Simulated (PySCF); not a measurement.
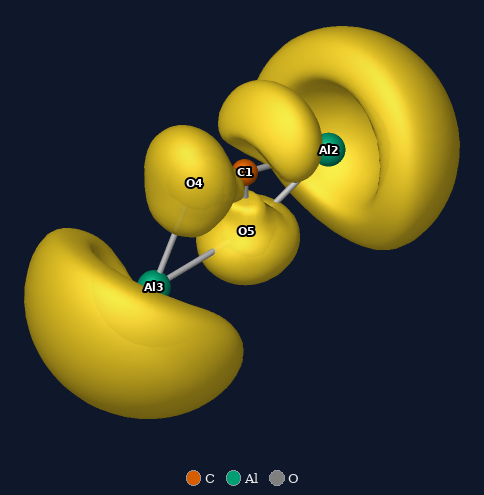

CAl2O2. Isosurface of the ELF at 0.75 (yellow), seen at an oblique angle. Only the valence region is drawn (cores and ρ < 0.01 e/Å³ removed).

Geometry: PBE0-D3(BJ)/def2-SVP.

Level of theory: Gaussian-basis quantum chemistry of an isolated molecule with PySCF, energy and nuclear gradient, functional PBE0 (PySCF 2.14.0).

```xyz
5

C    -2.5075   -2.8976    0.5947
Al   -2.6284   -4.4586    1.9684
Al   -0.8177   -2.3536   -1.1268
O    -2.4905   -1.9304   -0.2223
O    -1.4720   -3.7053    0.4905
```

What do the ELF domains correspond to?

The surface consists of two regions on O in which the atom's valence shell and bonds are merged, two lobes on Al, pointing away from the bonds (lone pairs) and one lobe on C, pointing away from the bonds (lone pairs). Profiles from the grid: C–O (1.27 Å): the ELF peaks at about 0.90 between the atoms (a polar covalent bond). Al–O (1.95 Å): the ELF peaks at about 0.90 in the valence shell of O, 0.6 Å from its nucleus, and is about 0.55 at the midpoint.

Timing: the PySCF run behind this (5 atoms in its input) took 17 s of wall time on 2 threads of Arm Neoverse V2. The host was shared with other jobs.
